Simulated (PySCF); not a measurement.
## Electronic structure of C$_{4}$H$_{3}$ClN$_{2}$ (SMILES Clc1cnccn1) in real space

```xyz
10

Cl    2.5028   -1.6053    0.0115
C     1.0585   -0.6795    0.0005
C     1.0971    0.7154    0.0350
N    -0.0210    1.4133    0.0224
C    -1.1685    0.7493   -0.0220
C    -1.1966   -0.6374   -0.0520
N    -0.0781   -1.3467   -0.0416
H     2.0257    1.2655    0.0729
H    -2.0678    1.3474   -0.0321
H    -2.1166   -1.2035   -0.0846
```

Geometry: GFN2-xTB.

These are results of B3LYP/pcSseg-1, SCF density, gas phase, non-relativistic (PySCF 2.14.0), not measurements.

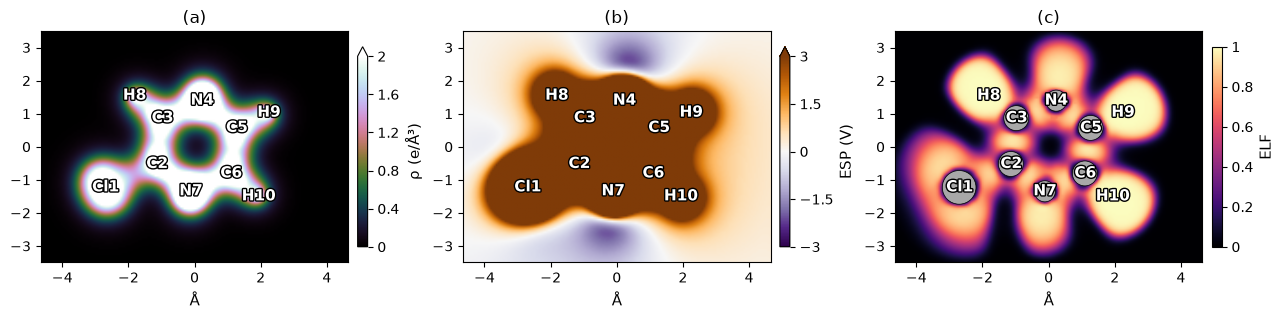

Figure 1. (a) total electron density; (b) electrostatic potential; (c) electron localisation function on the molecular plane. Grey discs cover the atomic cores in the ELF map.

Interpret the plot.

The section cuts through Cl, C, N and H sites. C–N (1.32 Å): ρ is about 2.5 e/Å³ halfway; the ELF peaks at about 0.90 between the atoms: a covalent bond. C–C (1.39 Å): ρ at the midpoint is about 2.1 e/Å³; the ELF peaks at about 0.95 between the atoms: localised, covalent bonding. C–Cl (1.72 Å): ρ at the midpoint is about 1.5 e/Å³; the ELF peaks at about 0.90 between the atoms; localised, covalent bonding. C–H (1.08 Å): ρ is about 2.1 e/Å³ halfway; the ELF climbs to about 1 towards the hydrogen, as it does in any bond to H; a covalent bond by its length. The ELF also peaks beside Cl1, N7 and N4, away from the bonds: lone-pair regions. In this plane, outside the dense part of the molecule, the potential is most negative (−2.1 V) near N4.

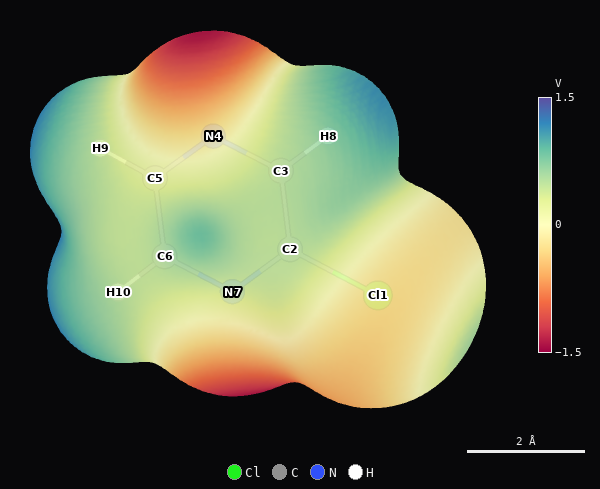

Figure 2. The molecular electrostatic potential painted on the density surface at 0.002 e/bohr³, seen at a tilt; red is negative and blue positive.

Which sites attract a positive test charge, and which a negative one?

A positive charge is drawn to the negative regions and a negative charge to the positive ones. The most negative region (about −1.4 V) lies over N4 and N7, the most positive (about +1.2 V) over C5, C6, H9 and H10. Cl1 shows a σ-hole: about +0.6 V at the tip opposite its bond, against about −0.3 V on its flanks.

Cost: the B3LYP/pcSseg-1 NMR shielding run behind this (10 atoms in its input) took 14 s of wall time on one thread of Arm Neoverse V1, with a peak memory of 0.68 GiB. The host was shared with other jobs.
